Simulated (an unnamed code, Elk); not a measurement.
# BiB2: X-ray structure factors from the self-consistent density

The structure of BiB2 used here is made up (a known structure type with other elements) and was relaxed beforehand with PBE. The aim is the Fourier transform of its all-electron density, F(hkl), set beside the sum over free spherical atoms that refinements use.

Method: DFT, PBE, all-electron APW+lo, Dirac cores, scalar-relativistic bands, static density, no spin, in Elk 11.2.3 (patched build).

The structure was built from a prototype and need not be the compound's stable phase.

## (1) The structure

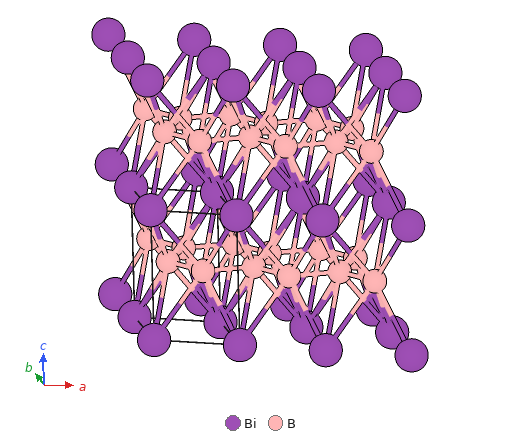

The starting structure, seen slightly off an axis (bismuth purple, boron pink). 3×2×2 cells are drawn. Some periodic images of atoms are drawn too.

## (2) Ground state and structure factors

An all-electron density is needed, since X-rays see the cores too. Task 0 finds the density and task 195 Fourier-transforms it; tshift is off so that phases refer to the origin typed.

Contents of elk.in:

```
tasks
  0
  195

xctype
  20

spinpol
  .false.

rgkmax
  7.0

gmaxvr
  14.0

lmaxo
  7

lmaxapw
  8

swidth
  0.002

tshift
  .false.

ramdisk
  .false.

hmaxvr
  5.5

maxscl
  120

epspot
  1e-06

sppath
  './'

avec
  6.02561315909 0.00000000000 0.00000000000
  -3.01280657955 5.21833406915 0.00000000000
  0.00000000000 0.00000000000 9.00747740308

atoms
  2
  'Bi.in'
  1
  0.0000000000 -0.0000000000 0.0000000000   0.000000 0.000000 0.000000
  'B.in'
  2
  0.6666666667 0.3333333333 0.5000000000   0.000000 0.000000 0.000000
  0.3333333333 0.6666666667 0.5000000000   0.000000 0.000000 0.000000

ngridk
  8 8 5
```

The run is started by

```bash
$ OMP_NUM_THREADS=4 elk
```

Numbers of over 12 decimals in the logs are rounded to 6 here.

Log:

```text
┌─────────────────────────┐
│ Elk code version 11.2.3 │
└─────────────────────────┘

All units are atomic (Hartree, Bohr, etc.)

┌─────────────────────────────────────────────────┐
│ Ground-state run starting from atomic densities │
└─────────────────────────────────────────────────┘

Lattice vectors :
   6.025613159       0.000000000       0.000000000
  -3.012806580       5.218334069       0.000000000
   0.000000000       0.000000000       9.007477403

Reciprocal lattice vectors :
   1.042746214      0.6020298072      -0.000000000
   0.000000000       1.204059614       0.000000000
   0.000000000      -0.000000000      0.6975521587

Unit cell volume      :    283.2280789
Brillouin zone volume :   0.8757966881

Muffin-tin inner radius fraction :   0.1000000000E-01

Nuclei treated as point charges

Species : 1 (Bi)
 parameters loaded from : Bi.in
 name : bismuth
 nuclear charge    :   -83.00000000
 electronic charge :    83.00000000
 atomic mass :    380947.9285
 muffin-tin radius :    2.800000000
 number of radial points in muffin-tin :   1393
 inner part over the whole radius :   0.9976520004E-02
 number on inner part of muffin-tin    :   1001
 approximate nuclear radius :   0.1052171418E-03
 number of mesh points to nuclear radius :    526
 atomic positions (lattice), magnetic fields (Cartesian) :
  1 :   0.00000000  0.00000000  0.00000000    0.00000000  0.00000000  0.00000000

Species : 2 (B)
 parameters loaded from : B.in
 name : boron
 nuclear charge    :   -5.000000000
 electronic charge :    5.000000000
 atomic mass :    19707.24742
 muffin-tin radius :    1.714444690
 number of radial points in muffin-tin :    593
 inner part over the whole radius :   0.9868345341E-02
 number on inner part of muffin-tin    :    404
 approximate nuclear radius :   0.4534157419E-04
 number of mesh points to nuclear radius :    162
 atomic positions (lattice), magnetic fields (Cartesian) :
  1 :  -0.33333333  0.33333333  0.50000000    0.00000000  0.00000000  0.00000000
  2 :   0.33333333 -0.33333333  0.50000000    0.00000000  0.00000000  0.00000000

Total number of atoms per unit cell :    3
Total muffin-tin volume :    134.1694852
 ratio of muffin-tin to unit cell volume :   0.4737153382

Spin treatment :
 spin-unpolarised

Number of Bravais lattice symmetries :   24
Number of crystal symmetries         :   24
Crystal has inversion symmetry
Real symmetric eigensolver will be used

k-point grid :      8     8     5
k-point offset :    0.000000000       0.000000000       0.000000000
k-point set is reduced with full crystal symmetry group
Total number of k-points :       30

Muffin-tin radius times maximum |G+k| :    7.000000000
 using average radius
Maximum |G+k| for APW functions       :    3.371387533
Maximum (1/2)|G+k|²                   :    5.683126950
Maximum |G| for potential and density :    14.00000000
Constant for pseudocharge density :   10
 order of it for each species :   17  17
 order of it for pair densities of each species (exact exchange by exxq0 0: 18) :   17   5
Radial integration step length :    1

G-vector grid sizes :     27    27    42
Number of G-vectors :    13151

Maximum angular momentum used for
 APW functions            :    8
 outer part of muffin-tin :    7
 inner part of muffin-tin :    2

Total nuclear charge    :   -93.00000000
Total core charge       :    72.00000000
Total valence charge    :    21.00000000
Total excess charge     :    0.000000000
Total electronic charge :    93.00000000

Effective Wigner radius, rₛ :   0.8991971386

Number of empty states         :     12
Total number of valence states :     23
Total number of core states    :     72

Third-order local-orbitals added for an l without core states : T
Total number of local-orbitals :     29

Exchange-correlation functional :     20     0     0
 Perdew-Burke-Ernzerhof, Phys. Rev. Lett. 77, 3865 (1996)
 gradient requirement :    1
 generalised gradient approximation (GGA)

Smearing type :    3
 Fermi-Dirac
Smearing width :   0.2000000000E-02
[...]
correlation                 :     -5.471804
 electron entropic           :    -0.39528852639884E-03
 total energy                :     -21635.337037953

Density of states at Fermi energy :    33.20686880
 (states/Hartree/unit cell)

Estimated indirect band gap :   0.1531531354E-02
 from k-point 8 to k-point 17
Estimated direct band gap   :   0.6817494735E-02
 at k-point 15

Charges :
 core                        :    72.00000000
 valence                     :    21.00000000
 interstitial                :    4.429227524
 muffin-tins (core leakage)
  species : 1 (Bi)
   atom 1                    :    80.61955013     (  0.7193150876E-03)
  species : 2 (B)
   atom 1                    :    3.975611174     (  0.1202979515E-03)
   atom 2                    :    3.975611174     (  0.1202979515E-03)
 total in muffin-tins        :    88.57077248
 total calculated charge     :    92.99877809
 total charge                :    93.00000000
 error                       :   0.1221909361E-02

RMS change in Kohn-Sham potential (target) :    3.537963516     (  0.1000000000E-05)
Absolute change in total energy (target)   :    3.392489957     (  0.1000000000E-03)

[... loops 3 to 15 left out ...]

┌──────────────────┐
│ Loop number : 16 │
└──────────────────┘

Energies :
 Fermi                       :     0.316788
 sum of occupied eigenvalues :     -13392.581721495
 electron kinetic            :      25295.709040449
 core electron kinetic       :      25141.339841356
 Coulomb                     :     -46520.061650362
 Coulomb potential           :     -38155.996475505
 nuclear-nuclear             :     -1512.0952582196
 electron-nuclear            :     -51883.310790325
 Hartree                     :      6875.3443981829
 Madelung                    :     -27442.063412609
 xc potential                :     -532.29428643871
 exchange                    :     -401.33786098712
 correlation                 :     -5.485768
 electron entropic           :    -0.55370854454489E-03
 total energy                :     -21631.176792607

Density of states at Fermi energy :    46.55883761
 (states/Hartree/unit cell)

Estimated indirect band gap :   0.4236897031E-03
 from k-point 2 to k-point 15
Estimated direct band gap   :   0.2229428080E-01
 at k-point 22

Charges :
 core                        :    72.00000000
 valence                     :    21.00000000
 interstitial                :    4.422312023
 muffin-tins (core leakage)
  species : 1 (Bi)
[...]
species : 2 (B)
[...]
total in muffin-tins        :    88.57768798
 total calculated charge     :    92.99888021
 total charge                :    93.00000000
 error                       :   0.1119789076E-02

RMS change in Kohn-Sham potential (target) :   0.4670893148E-06 (  0.1000000000E-05)
Absolute change in total energy (target)   :   0.9824537847E-04 (  0.1000000000E-03)

Convergence targets achieved

┌──────────────────┐
│ Loop number : 17 │
└──────────────────┘

Energies :
 Fermi                       :     0.316788
 sum of occupied eigenvalues :     -13392.581719119
 electron kinetic            :      25295.709044284
 core electron kinetic       :      25141.339843575
 Coulomb                     :     -46520.061653321
 Coulomb potential           :     -38155.996470751
 nuclear-nuclear             :     -1512.0952582196
 electron-nuclear            :     -51883.310800643
 Hartree                     :      6875.3444055407
 Madelung                    :     -27442.063417946
 xc potential                :     -532.29429265219
 exchange                    :     -401.33786103751
 correlation                 :     -5.485768
 electron entropic           :    -0.55370805520058E-03
 total energy                :     -21631.176791789

Density of states at Fermi energy :    46.55879045
 (states/Hartree/unit cell)

Estimated indirect band gap :   0.4236483877E-03
 from k-point 2 to k-point 15
Estimated direct band gap   :   0.2229428519E-01
 at k-point 22

Charges :
 core                        :    72.00000000
 valence                     :    21.00000000
 interstitial                :    4.422312086
 muffin-tins (core leakage)
  species : 1 (Bi)
   atom 1                    :    81.23040937     (  0.6791459119E-03)
  species : 2 (B)
   atom 1                    :    3.673639273     (  0.1218979435E-03)
   atom 2                    :    3.673639273     (  0.1218979435E-03)
 total in muffin-tins        :    88.57768791
 total calculated charge     :    92.99888021
 total charge                :    93.00000000
 error                       :   0.1119789110E-02

┌──────────────────────────────┐
│ Self-consistent loop stopped │
└──────────────────────────────┘

Warning : core states of species 1 leak from the muffin-tin :   0.6791459119E-03

Warning : core states of species 2 leak from the muffin-tin :   0.1218979435E-03

Wrote STATE.OUT
```

The job ended after 9.8 s (4 threads of Arm Neoverse V2, shared host; peak memory 0.16 GiB; 24 s of CPU time).

SFACRHO.OUT:

```text

h k l indices transformed by vhmat matrix:
   1.000000000       0.000000000       0.000000000    
   0.000000000       1.000000000       0.000000000    
   0.000000000       0.000000000       1.000000000    

      h      k      l  multipl.   |H|            Re(F)            Im(F)           |F|

      0      0      0      1   0.0000000       92.999999      0.22271963E-16   92.999999    
      0      0     -1      2  0.69755216       69.580046      0.16691535E-14   69.580046    
      0      1      0      6   1.2040596       68.596565      0.73698360E-15   68.596565    
      0     -1     -1     12   1.3915238       72.136666      0.49132240E-15   72.136666    
      0      0      2      2   1.3951043       75.077045      0.31031171E-14   75.077045    
     -1      0     -2     12   1.8428444       61.953801      0.12283060E-14   61.953801    
      1      1      0      6   2.0854924       65.089169     -0.25419098E-14   65.089169    
      0      0      3      2   2.0926565       57.275917     -0.58974732E-14   57.275917    
     -1     -1     -1     12   2.1990584       56.639504     -0.12238025E-14   56.639504    
      2      0      0      6   2.4081192       56.499267      0.14739672E-14   56.499267    
      1     -1      3     12   2.4143261       59.845573      0.19652896E-14   59.845573    
     -2      0     -1     12   2.5071133       58.632200      0.49132240E-15   58.632200    
      2     -1     -2     12   2.5091024       60.478218     -0.40011299E-14   60.478218    
      2     -2     -2     12   2.7830477       52.833387      0.19652896E-14   52.833387    
      0      0     -4      2   2.7902086       57.805601     -0.46026916E-14   57.805601    
      1     -2      3     12   2.9544018       49.572479     -0.18290241E-14   49.572479    
     -1      0     -4     12   3.0389182       50.411098      0.49132240E-15   50.411098    
      3     -1      0     12   3.1856423       49.257493      0.17196284E-14   49.257493
```

Elk indexes on the primitive cell of elk.in and gives |H| = 4π sin θ/λ in inverse bohr. Below, one row stands for each form hkl of the conventional cell (m members, Friedel mates merged), F is for one primitive cell and the density is static (no thermal factor). Free-atom factors are Waasmaier and Kirfel's, and R is Σm||F|−|F'||/Σm|F|.

```csv
hkl,m,sin θ/λ (Å⁻¹),"abs F, DFT",neutral atoms,diff.
001,2,0.105,69.580,70.085,-0.505
100,6,0.181,68.597,68.857,-0.260
101,12,0.209,72.137,72.056,+0.081
002,2,0.210,75.077,74.607,+0.470
102,12,0.277,61.954,62.030,-0.076
110,6,0.314,65.089,65.273,-0.184
003,2,0.315,57.276,57.520,-0.244
111,12,0.331,56.639,56.498,+0.141
200,6,0.362,56.499,56.284,+0.215
103,12,0.363,59.846,59.748,+0.098
201,12,0.377,58.632,58.785,-0.152
112,12,0.377,60.478,60.492,-0.013
202,12,0.418,52.833,52.756,+0.077
004,2,0.420,57.806,57.625,+0.181
```

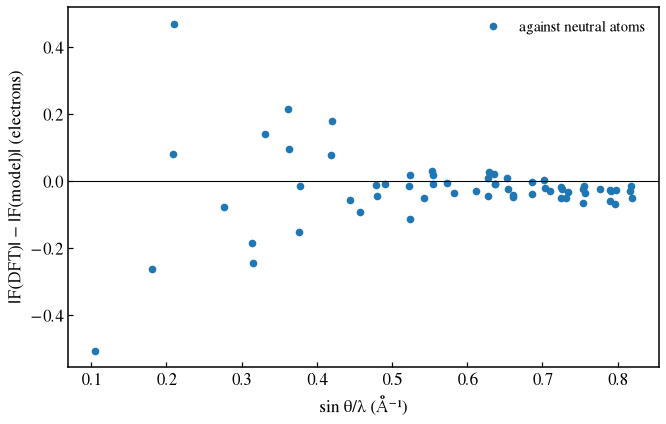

Difference between the calculated structure factors and the independent-atom ones.

## (3) The highest occupied states alone

An energy window below the Fermi level keeps the highest occupied states, to see at which angles they scatter; shallow core shells can lie inside it and anion s states outside. No new self-consistency is needed.

elk.in, as its differences from that of step 2:

```diff
@@ -1,3 +1,2 @@
 tasks
-  0
   195
@@ -40,2 +39,5 @@
 
+wsfac
+  -0.124200 0.616790
+
 sppath
```

The run is started by

```bash
$ OMP_NUM_THREADS=4 elk
```

Log:

```text
┌─────────────────────────────────┐
│ Elk code version 11.2.3 started │
└─────────────────────────────────┘

Info(readinput): the functional depends on the density's gradient
 muffin-tin radial points multiplied by    2.00000
 (not where nrmtscf is given)

┌────────────────────┐
│ Current task : 195 │
└────────────────────┘
Info(checkmt): changed muffin-tin radius of species 2 (B) from   1.8000 to   1.7144

Info(sfacrho): density structure factors written to SFACRHO.OUT

 Energy window :  -0.1242000000      0.6167900000

┌──────────────────┐
│ Elk code stopped │
└──────────────────┘
```

The job ended after 3.2 s (4 threads; peak memory 0.17 GiB; 4.8 s of CPU time).

States within 12 eV below the Fermi level hold 9.99 electrons; any levels below the window count with the cores. Their amplitudes can exceed the total, where window and core parts have opposite phase:

```csv
hkl,sin θ/λ (Å⁻¹),"abs F, window","abs F, all"
001,0.105,2.372,69.580
100,0.181,0.672,68.597
101,0.209,0.988,72.137
002,0.210,2.020,75.077
102,0.277,0.421,61.954
110,0.314,0.055,65.089
003,0.315,0.592,57.276
111,0.331,0.102,56.639
200,0.362,0.137,56.499
103,0.363,0.070,59.846
```

## (4) Another functional

The difference from free atoms is small, so it is set against the change that PBEsol makes.

elk.in, as its differences from that of step 3:

```diff
@@ -1,2 +1,3 @@
 tasks
+  0
   195
@@ -4,3 +5,3 @@
 xctype
-  20
+  22
 
@@ -39,5 +40,2 @@
 
-wsfac
-  -0.124200 0.616790
-
 sppath
```

The run is started by

```bash
$ OMP_NUM_THREADS=4 elk
```

Log:

```text
┌─────────────────────────┐
│ Elk code version 11.2.3 │
└─────────────────────────┘

All units are atomic (Hartree, Bohr, etc.)

┌─────────────────────────────────────────────────┐
│ Ground-state run starting from atomic densities │
└─────────────────────────────────────────────────┘

Lattice vectors :
   6.025613159       0.000000000       0.000000000
  -3.012806580       5.218334069       0.000000000
   0.000000000       0.000000000       9.007477403

Reciprocal lattice vectors :
   1.042746214      0.6020298072      -0.000000000
[...]
species : 2 (B)
   atom 1                    :    3.662541309     (  0.1264137548E-03)
   atom 2                    :    3.662541309     (  0.1264137548E-03)
 total in muffin-tins        :    88.56598397
 total calculated charge     :    92.99886834
 total charge                :    93.00000000
 error                       :   0.1131656334E-02

┌──────────────────────────────┐
│ Self-consistent loop stopped │
└──────────────────────────────┘

Warning : core states of species 1 leak from the muffin-tin :   0.6852576402E-03

Warning : core states of species 2 leak from the muffin-tin :   0.1264137548E-03

Wrote STATE.OUT
[key lines of the parts left out:]
total energy                :     -21625.219936281
```

The job ended after 9.8 s (4 threads; peak memory 0.17 GiB).

Against the first run R = 0.01 %; the largest change is -0.032 at 002.

## (5) Basis size

The basis and the expansions that go with it are enlarged, to see whether the differences are converged.

elk.in, as its differences from that of step 4:

```diff
@@ -5,3 +5,3 @@
 xctype
-  22
+  20
 
@@ -11,12 +11,12 @@
 rgkmax
-  7.0
+  8.5
 
 gmaxvr
-  14.0
+  18.0
 
 lmaxo
-  7
+  9
 
 lmaxapw
-  8
+  10
```

The run is started by

```bash
$ OMP_NUM_THREADS=4 elk
```

Log:

```text
┌─────────────────────────┐
│ Elk code version 11.2.3 │
└─────────────────────────┘

All units are atomic (Hartree, Bohr, etc.)

┌─────────────────────────────────────────────────┐
│ Ground-state run starting from atomic densities │
└─────────────────────────────────────────────────┘

Lattice vectors :
   6.025613159       0.000000000       0.000000000
  -3.012806580       5.218334069       0.000000000
   0.000000000       0.000000000       9.007477403

Reciprocal lattice vectors :
   1.042746214      0.6020298072      -0.000000000
[...]
species : 2 (B)
   atom 1                    :    3.676127933     (  0.1219525982E-03)
   atom 2                    :    3.676127933     (  0.1219525982E-03)
 total in muffin-tins        :    88.58297567
 total calculated charge     :    92.99909939
 total charge                :    93.00000000
 error                       :   0.9006140578E-03

┌──────────────────────────────┐
│ Self-consistent loop stopped │
└──────────────────────────────┘

Warning : core states of species 1 leak from the muffin-tin :   0.6791817678E-03

Warning : core states of species 2 leak from the muffin-tin :   0.1219525982E-03

Wrote STATE.OUT
[key lines of the parts left out:]
total energy                :     -21631.178216292
```

The job ended after 22 s (4 threads; peak memory 0.2 GiB).

Against the first run R = 0.00 %; the largest change is +0.003 at 301.

## (6) Basis size

A smaller basis shows how fast F responds to it; the change is likely larger than the basis error of the first run, but doesn't show convergence.

elk.in, as its differences from that of step 5:

```diff
@@ -11,12 +11,12 @@
 rgkmax
-  8.5
+  5.5
 
 gmaxvr
-  18.0
+  14.0
 
 lmaxo
-  9
+  7
 
 lmaxapw
-  10
+  8
```

The run is started by

```bash
$ OMP_NUM_THREADS=4 elk
```

Log:

```text
┌─────────────────────────┐
│ Elk code version 11.2.3 │
└─────────────────────────┘

All units are atomic (Hartree, Bohr, etc.)

┌─────────────────────────────────────────────────┐
│ Ground-state run starting from atomic densities │
└─────────────────────────────────────────────────┘

Lattice vectors :
   6.025613159       0.000000000       0.000000000
  -3.012806580       5.218334069       0.000000000
   0.000000000       0.000000000       9.007477403

Reciprocal lattice vectors :
   1.042746214      0.6020298072      -0.000000000
[...]
species : 2 (B)
   atom 1                    :    3.654713132     (  0.1215085936E-03)
   atom 2                    :    3.654713132     (  0.1215085936E-03)
 total in muffin-tins        :    88.53786001
 total calculated charge     :    92.99889876
 total charge                :    93.00000000
 error                       :   0.1101237751E-02

┌──────────────────────────────┐
│ Self-consistent loop stopped │
└──────────────────────────────┘

Warning : core states of species 1 leak from the muffin-tin :   0.6796968420E-03

Warning : core states of species 2 leak from the muffin-tin :   0.1215085936E-03

Wrote STATE.OUT
[key lines of the parts left out:]
total energy                :     -21631.159872966
```

Run time: 8.9 s. Hardware: 4 threads; peak memory 0.17 GiB; 21 s of CPU time.

Against the first run R = 0.01 %; the largest change is -0.025 at 110.

## (7) Settings against the effect

```csv
run,R against the first run (%),"R against neutral atoms, low angle (%)",wall time
"PBE, rgkmax 7",0.00,0.23,9.8 s
PBEsol,0.01,0.22,9.8 s
rgkmax 8.5 with larger expansions,0.00,0.23,22 s
rgkmax 5.5,0.01,0.22,8.9 s
```

## (8) Results

```
R against neutral atoms, sin θ/λ < 0.3 Å⁻¹ : 0.23 %
R against neutral atoms, 0.3 to 0.82 Å⁻¹   : 0.09 %
```

**Reading.** Independent neutral atoms miss the calculated amplitudes by R = 0.23 % below 0.3 Å⁻¹ and 0.09 % from there to 0.82 Å⁻¹; by shells, 0.73 % below 0.15 Å⁻¹ (1 form), 0.20 % 0.15 to 0.3 (4 forms), 0.19 % 0.3 to 0.45 (10 forms), 0.07 % above 0.45 (47 forms). Bonding, aspherical density and the tables' own atoms all enter these figures, and the runs don't part them. The largest change of an amplitude is -0.51 electrons, at 001. The window's part falls from 10.0 electrons at the origin to at most 0.15 between 0.45 and 0.82 Å⁻¹. Below 0.3 Å⁻¹ the changes that finished (PBEsol, rgkmax 8.5 with larger expansions and rgkmax 5.5) move F by R = 0.02 % at most, against the 0.23 % that separates it from free atoms. The k-mesh has no finished test. Spin-orbit coupling is left out, which can matter for elements this heavy. Part of the difference isn't bonding: the tables are fits to free atoms and ions calculated by other methods than this functional. Thermal motion, anomalous dispersion and extinction are left out.

[Logs are printed without paths, hosts, clocks, repeated set-up lines and the standing remarks that a program may print on its own settings, such as how far it seeks lower states.]

[Hosts, paths, dates, database ids (printed as entryN), source tags and the programs' standing remarks are cut or masked in the printed files.]
